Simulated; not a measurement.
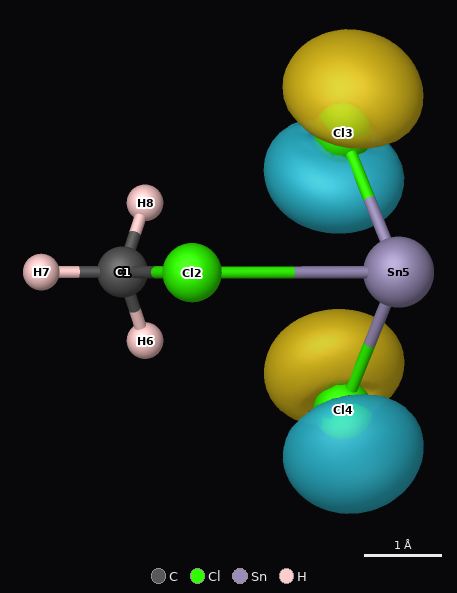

The picture shows: CH$_{3}$Cl$_{3}$Sn. The HOMO−1 at ±0.15 Å⁻³ᐟ² (yellow and cyan are the two phases), seen across its widest extent.

Geometry: PBE0-D3(BJ)/def2-SVP; core potentials replace the inner electrons of Sn.

These are results of isolated molecule in a Gaussian basis; Kohn-Sham density functional theory, functional PBE0, not measurements.

| atom | x (Å) | y (Å) | z (Å) |
| --- | --- | --- | --- |
| C | -0.4725 | 1.3745 | -0.5881 |
| Cl | 0.0366 | 1.8262 | 1.0737 |
| Cl | 1.8098 | -1.2343 | 0.1178 |
| Cl | -1.6399 | -1.4311 | 1.2258 |
| Sn | 0.5249 | -0.8412 | 2.1289 |
| H | -1.3542 | 0.7305 | -0.4931 |
| H | -0.6944 | 2.3079 | -1.1163 |
| H | 0.3597 | 0.8261 | -1.0441 |

**Describe this orbital and give its energy.**

It lies mainly on Cl4 (about 45 %) and Cl3 (about 45 %); largely a combination of lone pairs on Cl4 and Cl3. Its energy is −8.41 eV.

Timing: the run behind this (8 atoms in its input) took 16 s (wall time) on 2 threads of Arm Neoverse V1. The command was `dft run input.yaml --threads 2 --pin off --max-ram 4350MiB --events-out events.jsonl --progress --plain --runs-dir runs`. The host was shared, and the program was a development build.
